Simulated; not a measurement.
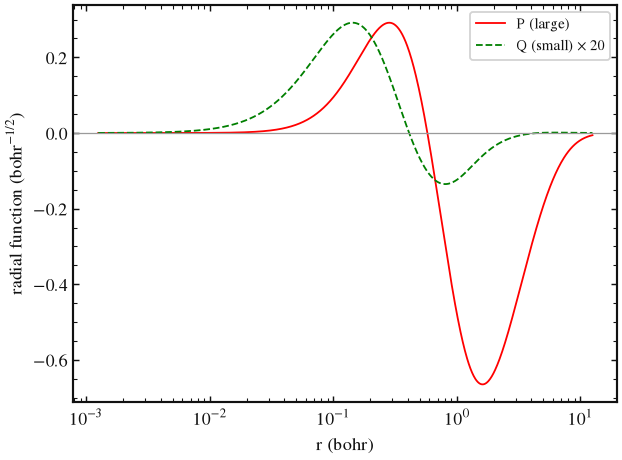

The neutral zirconium atom; electrons: [Kr] 4d2.5 5s1.5 (open shells shared over both j by 2j + 1). Level of theory: Dirac Kohn-Sham, BLYP, spin-unpolarised, spherical densities, finite nucleus. Computed with the in-house radial solver.

The plot shows the large and small radial components of one occupied spinor.

**Which spinor (n, l, j) is it?**

It is 4d3/2. The spinor has κ = 2: the large component has l = 2 and 1 radial node (r = 0.579 bohr), the small one has l = 1. The small component carries 0.0073 % of the norm; ⟨r⟩ = 2.39 bohr and the eigenvalue is −2.83 eV. The nodes of P give n − l − 1 and its extent picks the shell; Q has as many nodes as P for κ < 0 and one more for κ > 0.

The run behind this took 0.19 s of wall time on one thread (processor not recorded).
